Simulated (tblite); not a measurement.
**Geometry relaxation, with input and output: C4H11ClOSi2**

- system: C4H11ClOSi2
- method: GFN2-xTB geometry optimisation, gas phase (tblite 0.8.0)

It belongs to a series of runs on one base structure; here: constitutional isomer.

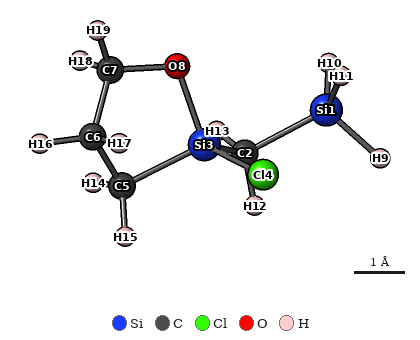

Fig. 1: The structure as given in the input (ball-and-stick view, seen at a tilt; atoms are numbered from 1 in the order of the input). Bond lengths as drawn: Cl–Si 2.09 Å, C–C 1.49 to 1.52 Å, C–H 1.09 to 1.12 Å, C–O 1.37 Å, C–Si 1.84 to 1.87 Å, H–Si 1.47 to 1.49 Å and O–Si 1.72 Å.

### The input
```
{"job": {"kind": "relax", "xc": "GFN2-xTB", "basis": "xTB"}, "charge": 0, "multiplicity": 1}
Si    -3.062300    -0.423100     0.410500
C     -1.588000    -0.526400    -0.735200
Si    -0.169100     0.449100    -0.080300
Cl    -0.636300     2.435800     0.356400
C      1.356500     0.395900    -1.156300
C      2.347300     0.505200    -0.011100
C      1.877600    -0.459000     1.029300
O      0.564500    -0.205500     1.335200
H     -4.182000     0.263000    -0.261200
H     -3.516900    -1.791500     0.767900
H     -2.784700     0.360800     1.622600
H     -1.920300    -0.139700    -1.713400
H     -1.387300    -1.609100    -0.830600
H      1.514800    -0.585200    -1.634500
H      1.417000     1.253500    -1.855700
H      3.387200     0.361100    -0.313700
H      2.237200     1.528800     0.410900
H      2.082500    -1.482200     0.666700
H      2.452300    -0.322400     1.985400
```

The first line tells a small driver script what to run in tblite; the rest is the geometry in Å.

Machine: 1 CPU thread, shared host.

Launch command:
```bash
OMP_NUM_THREADS=1 python <driver script> task.json out
```

### Output
```
step      E/eV     max force
  0    -715.93885    2.483
  1    -716.16599    1.026
  2    -716.23113    0.521
  3    -716.27842    0.687
  4    -716.30861    0.487
  5    -716.32244    0.295
  6    -716.33357    0.259
  7    -716.34339    0.260
  8    -716.35303    0.290
  9    -716.36179    0.270
 10    -716.37082    0.251
 11    -716.38072    0.277
 12    -716.39095    0.310
 13    -716.39987    0.249
 14    -716.40528    0.148
 15    -716.40826    0.127
 16    -716.41094    0.135
 17    -716.41351    0.141
 18    -716.41558    0.134
 19    -716.41714    0.097
 20    -716.41851    0.103
 21    -716.42005    0.153
 22    -716.42182    0.141
 23    -716.42340    0.088
 24    -716.42473    0.084
 25    -716.42610    0.126
 26    -716.42754    0.156
 27    -716.42872    0.119
 28    -716.42952    0.070
 29    -716.43016    0.071
 30    -716.43083    0.076
 31    -716.43157    0.078
 32    -716.43221    0.056
 33    -716.43274    0.050
 34    -716.43325    0.062
 35    -716.43378    0.077
 36    -716.43430    0.058
 37    -716.43476    0.056
 38    -716.43519    0.052
 39    -716.43563    0.071
 40    -716.43611    0.075
 41    -716.43666    0.057
 42    -716.43734    0.060
 43    -716.43819    0.098
 44    -716.43926    0.111
 45    -716.44049    0.084
 46    -716.44171    0.083
 47    -716.44271    0.073
 48    -716.44346    0.058
 49    -716.44406    0.052
 50    -716.44465    0.060
 51    -716.44541    0.065
 52    -716.44633    0.061
 53    -716.44716    0.062
 54    -716.44781    0.058
 55    -716.44838    0.075
 56    -716.44898    0.070
 57    -716.44965    0.062
 58    -716.45024    0.045
 59    -716.45057    0.046
 60    -716.45111    0.056
 61    -716.45167    0.059
 62    -716.45212    0.041
 63    -716.45239    0.043
 64    -716.45262    0.044
 65    -716.45293    0.061
 66    -716.45348    0.067
 67    -716.45414    0.061
 68    -716.45482    0.072
 69    -716.45555    0.066
 70    -716.45625    0.063
 71    -716.45686    0.057
 72    -716.45739    0.047
 73    -716.45782    0.045
 74    -716.45818    0.041
 75    -716.45852    0.058
 76    -716.45889    0.043
 77    -716.45939    0.057
 78    -716.46007    0.054
 79    -716.46095    0.055
 80    -716.46145    0.048
 81    -716.46205    0.046
 82    -716.46271    0.064
 83    -716.46366    0.077
 84    -716.46477    0.096
 85    -716.46605    0.079
 86    -716.46695    0.130
 87    -716.46874    0.097
 88    -716.47057    0.076
 89    -716.47265    0.074
 90    -716.47409    0.089
 91    -716.47569    0.096
 92    -716.47830    0.108
 93    -716.48035    0.103
 94    -716.48323    0.120
 95    -716.48499    0.134
 96    -716.48726    0.119
 97    -716.48865    0.103
 98    -716.48989    0.081
 99    -716.49087    0.058
100    -716.49161    0.065
101    -716.49306    0.069
102    -716.49433    0.066
103    -716.49494    0.131
104    -716.49616    0.071
105    -716.49713    0.050
106    -716.49854    0.054
107    -716.49913    0.046
108    -716.49951    0.034
109    -716.49972    0.028
110    -716.50005    0.039
111    -716.50042    0.041
112    -716.50073    0.036
113    -716.50093    0.032
114    -716.50109    0.029
115    -716.50129    0.031
116    -716.50153    0.033
117    -716.50173    0.038
118    -716.50187    0.027
119    -716.50196    0.022
120    -716.50206    0.020
121    -716.50215    0.023
122    -716.50225    0.020
123    -716.50235    0.023
124    -716.50248    0.025
125    -716.50261    0.025
126    -716.50278    0.034
127    -716.50296    0.033
128    -716.50316    0.031
129    -716.50335    0.028
130    -716.50352    0.030
131    -716.50368    0.031
132    -716.50381    0.038
133    -716.50385    0.037
134    -716.50399    0.030
135    -716.50404    0.017
136    -716.50410    0.014
137    -716.50413    0.014
138    -716.50416    0.009
```

### Trajectory as extended XYZ (Å, eV, eV/Å), 6 of the 139 frames kept, from step=0 to step=138
```
19
Properties=species:S:1:pos:R:3:forces:R:3 step=0 energy=-715.93885
Si   -3.0623   -0.4231    0.4105   -1.1760   0.0640   0.8520
C    -1.5880   -0.5264   -0.7352   -0.8070  -0.8420  -0.7130
Si   -0.1691    0.4491   -0.0803    0.2010   0.4250   1.6480
Cl   -0.6363    2.4358    0.3564    0.0890  -0.7800  -0.1780
C     1.3565    0.3959   -1.1563    0.3690   0.1660  -0.3290
C     2.3473    0.5052   -0.0111    0.6320   1.3940  -0.3600
C     1.8776   -0.4590    1.0293    1.8450  -0.3430   1.3270
O     0.5645   -0.2055    1.3352   -1.7400   0.4480  -1.7140
H    -4.1820    0.2630   -0.2612    0.1380  -0.1000  -0.0090
H    -3.5169   -1.7915    0.7679    0.1470   0.3210  -0.0590
H    -2.7847    0.3608    1.6226   -0.0170  -0.2000  -0.1020
H    -1.9203   -0.1397   -1.7134    0.4220  -0.2790   0.3490
H    -1.3873   -1.6091   -0.8306    0.2550   0.6380  -0.2260
H     1.5148   -0.5852   -1.6345   -0.1890   0.6410  -0.2120
H     1.4170    1.2535   -1.8557    0.2370  -0.8230   0.2000
H     3.3872    0.3611   -0.3137   -0.0530  -0.0940   0.0890
H     2.2372    1.5288    0.4109    0.3520  -0.4650  -0.1530
H     2.0825   -1.4822    0.6667   -0.4610   0.0260   0.1910
H     2.4523   -0.3224    1.9854   -0.2450  -0.1950  -0.5970
19
Properties=species:S:1:pos:R:3:forces:R:3 step=28 energy=-716.42952
Si   -3.1809   -0.4469    0.4736    0.0020  -0.0150  -0.0130
C    -1.6728   -0.5382   -0.6987    0.0000   0.0060   0.0040
Si   -0.1733    0.4648   -0.1412   -0.0320   0.0370   0.0080
Cl   -0.7715    2.3542    0.2974    0.0040   0.0290  -0.0150
C     1.4425    0.4887   -1.1619   -0.0640   0.0000  -0.0210
C     2.4716    0.4888   -0.0325   -0.0260  -0.0190  -0.0210
C     1.9122   -0.4191    1.0635    0.0090   0.0080   0.0110
O     0.5220   -0.2062    1.1832    0.0230   0.0100  -0.0070
H    -4.2655    0.2303   -0.2412   -0.0050   0.0300   0.0040
H    -3.6031   -1.8169    0.7717   -0.0030  -0.0260   0.0350
H    -2.8930    0.2698    1.7111    0.0080  -0.0230   0.0140
H    -1.9905   -0.1767   -1.6744    0.0590  -0.0290  -0.0230
H    -1.3855   -1.5799   -0.8265    0.0070   0.0180  -0.0370
H     1.5427   -0.4112   -1.7676    0.0080  -0.0210   0.0140
H     1.5749    1.3407   -1.8223    0.0000   0.0280   0.0130
H     3.4576    0.1530   -0.3530   -0.0060  -0.0180   0.0060
H     2.5592    1.5019    0.3657    0.0200  -0.0270  -0.0010
H     2.0739   -1.4738    0.8129   -0.0050   0.0160  -0.0100
H     2.3697   -0.2141    2.0329   -0.0010  -0.0030   0.0370
19
Properties=species:S:1:pos:R:3:forces:R:3 step=55 energy=-716.44838
Si   -3.1195   -0.5239    0.4734    0.0370   0.0250  -0.0130
C    -1.6205   -0.5204   -0.7081    0.0600   0.0190  -0.0050
Si   -0.2019    0.5934   -0.1327    0.0280  -0.0180  -0.0290
Cl   -0.8674    2.4700    0.2203    0.0080  -0.0120  -0.0260
C     1.4095    0.5233   -1.1595   -0.0150   0.0050   0.0170
C     2.4650    0.4054   -0.0582   -0.0280  -0.0090  -0.0060
C     1.8314   -0.3685    1.1009   -0.0110   0.0100   0.0000
O     0.4833    0.0187    1.2418   -0.0200   0.0150  -0.0270
H    -4.1775    0.2674   -0.1523   -0.0560   0.0230   0.0000
H    -3.5742   -1.9033    0.6629   -0.0110  -0.0180  -0.0130
H    -2.7661    0.0582    1.7623   -0.0200  -0.0160   0.0700
H    -1.9450   -0.2002   -1.6965    0.0000  -0.0260   0.0190
H    -1.2457   -1.5368   -0.8187   -0.0100   0.0060  -0.0200
H     1.4261   -0.3591   -1.7995    0.0040   0.0120   0.0240
H     1.6027    1.3864   -1.7918   -0.0170  -0.0160   0.0050
H     3.3719   -0.0910   -0.4008    0.0270  -0.0050   0.0140
H     2.7261    1.4044    0.2928    0.0010   0.0120   0.0100
H     1.8602   -1.4463    0.9051   -0.0030   0.0050  -0.0030
H     2.3316   -0.1685    2.0513    0.0230  -0.0120  -0.0170
19
Properties=species:S:1:pos:R:3:forces:R:3 step=83 energy=-716.46366
Si   -3.0824   -0.5828    0.5082   -0.0200   0.0280   0.0590
C    -1.5944   -0.5005   -0.6817    0.0130  -0.0200  -0.0400
Si   -0.2010    0.6772   -0.1729    0.0390  -0.0530  -0.0400
Cl   -0.8570    2.5760   -0.0011   -0.0260   0.0050   0.0290
C     1.4246    0.5176   -1.1739   -0.0170   0.0010  -0.0120
C     2.4584    0.3824   -0.0534   -0.0050   0.0050  -0.0380
C     1.7661   -0.3173    1.1146   -0.0050   0.0040   0.0110
O     0.4628    0.2023    1.2512   -0.0180  -0.0060  -0.0240
H    -4.0794    0.3952    0.0640    0.0360   0.0070   0.0410
H    -3.6678   -1.9275    0.4274    0.0150   0.0170  -0.0250
H    -2.6786   -0.3253    1.8894   -0.0090  -0.0030  -0.0280
H    -1.9625   -0.2264   -1.6678    0.0120   0.0240  -0.0320
H    -1.1735   -1.4997   -0.7851    0.0010  -0.0280   0.0070
H     1.4176   -0.3758   -1.7999    0.0070   0.0200   0.0520
H     1.6623    1.3598   -1.8204   -0.0320  -0.0210   0.0160
H     3.3444   -0.1724   -0.3590    0.0260   0.0070  -0.0160
H     2.7630    1.3774    0.2743    0.0080   0.0020  -0.0100
H     1.6942   -1.3948    0.9214   -0.0010   0.0350   0.0440
H     2.2934   -0.1560    2.0573   -0.0260  -0.0230   0.0070
19
Properties=species:S:1:pos:R:3:forces:R:3 step=110 energy=-716.50005
Si   -3.0240   -0.5836    0.5473   -0.0160  -0.0190  -0.0080
C    -1.6332   -0.5471   -0.7538    0.0050  -0.0030   0.0080
Si   -0.2157    0.6006   -0.2642    0.0060   0.0180  -0.0020
Cl   -0.8861    2.5073   -0.1617    0.0280  -0.0090   0.0150
C     1.4482    0.4425   -1.1893    0.0030  -0.0160  -0.0030
C     2.4363    0.4477   -0.0207   -0.0090   0.0140  -0.0350
C     1.7449   -0.2448    1.1539   -0.0100   0.0140  -0.0060
O     0.3916    0.1492    1.1902    0.0160   0.0060   0.0140
H    -3.6759    0.7242    0.5969    0.0050  -0.0050   0.0060
H    -3.9926   -1.5993    0.1183   -0.0120   0.0010   0.0030
H    -2.4842   -0.9499    1.8547   -0.0110   0.0000   0.0000
H    -2.0429   -0.2354   -1.7116   -0.0120   0.0080  -0.0020
H    -1.2561   -1.5590   -0.8904    0.0040  -0.0110  -0.0180
H     1.5025   -0.5028   -1.7289    0.0250   0.0100   0.0050
H     1.6730    1.2369   -1.8971   -0.0110  -0.0270   0.0200
H     3.3791   -0.0447   -0.2598   -0.0130   0.0070   0.0040
H     2.6429    1.4813    0.2620    0.0170  -0.0070   0.0000
H     1.7844   -1.3337    1.0352   -0.0150   0.0070  -0.0070
H     2.1980    0.0198    2.1116    0.0010   0.0100   0.0060
19
Properties=species:S:1:pos:R:3:forces:R:3 step=138 energy=-716.50416
Si   -3.0195   -0.6205    0.5524    0.0010  -0.0090   0.0010
C    -1.6447   -0.5335   -0.7632    0.0010   0.0010  -0.0040
Si   -0.2144    0.6003   -0.2754    0.0040  -0.0020   0.0000
Cl   -0.8477    2.5209   -0.2120    0.0010   0.0020   0.0000
C     1.4502    0.4000   -1.1910    0.0040  -0.0040  -0.0010
C     2.4345    0.4573   -0.0222    0.0010  -0.0010  -0.0040
C     1.7425   -0.1936    1.1763    0.0020   0.0010   0.0010
O     0.3851    0.1867    1.1927    0.0030   0.0010   0.0020
H    -3.5469    0.7198    0.7979   -0.0080   0.0030   0.0030
H    -4.0854   -1.4759    0.0170    0.0010  -0.0020   0.0000
H    -2.5028   -1.2118    1.7851    0.0040   0.0040   0.0010
H    -2.0733   -0.1811   -1.6991   -0.0020   0.0040  -0.0030
H    -1.2737   -1.5397   -0.9518   -0.0040   0.0010  -0.0060
H     1.5116   -0.5680   -1.6874   -0.0040  -0.0010   0.0010
H     1.6765    1.1615   -1.9326   -0.0060  -0.0030   0.0030
H     3.3786   -0.0417   -0.2400    0.0030  -0.0010   0.0050
H     2.6404    1.5012    0.2204   -0.0010  -0.0030   0.0020
H     1.7905   -1.2858    1.1002    0.0000   0.0030  -0.0020
H     2.1888    0.1129    2.1249   -0.0010   0.0040  -0.0010
```

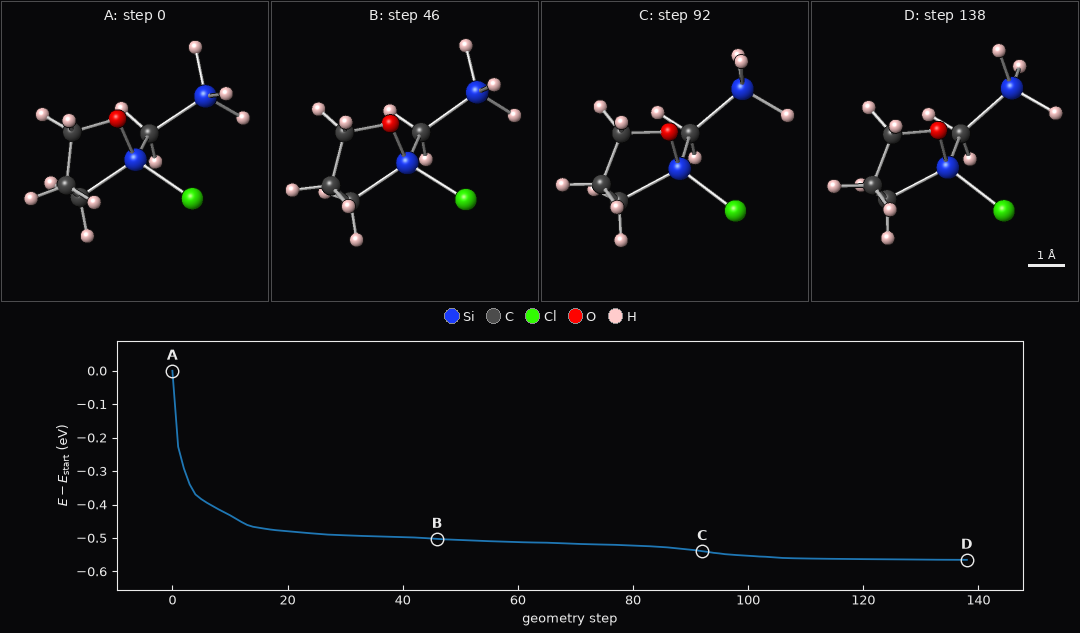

Fig. 2: Frames of the relaxation (ball-and-stick view, seen at a tilt) above the curves, on which the letters mark them (steps are counted from 0).

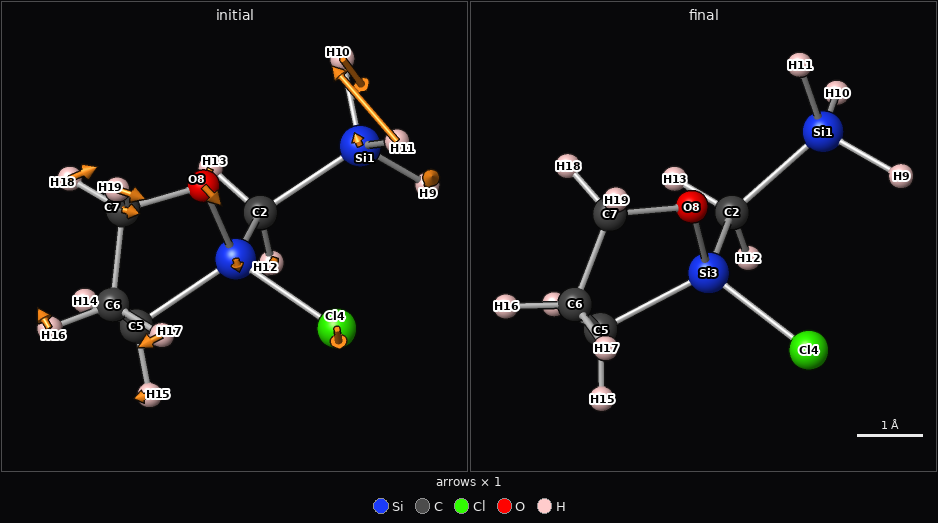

Fig. 3: Before (left) and after (right) the relaxation, at one scale (ball-and-stick view, seen at a tilt). The orange arrows give the displacements, at true length. The largest move after the best rigid fit is that of H11, 1.62 Å. By element the largest moves are H 1.62 Å, Cl 0.59 Å, O 0.44 Å, C 0.32 Å, Si 0.25 Å. Distances before and after: Si3–O8 1.723 → 1.639 Å, Si3–Cl4 2.087 → 2.023 Å, C2–Si3 1.842 → 1.889 Å, Si3–C5 1.868 → 1.910 Å. Among the angles that change: Si3–O8–C7 107.1° → 114.2°, O8–C7–H18 115.0° → 108.2°, H14–C5–H15 114.0° → 107.5°. Over 138 geometry steps the energy falls by 0.565 eV. The largest force component goes from 1.8 to 0.009 eV/Å. (Atoms are counted from 1 in the order of the input.)

### Key numbers

```csv
quantity,value
outcome,converged
total energy,−716.5042 eV
wall time,1.3 s
peak memory,0.18 GiB
```

Hardware: one thread of Intel Xeon 6975P-C. The machine was shared with other jobs.
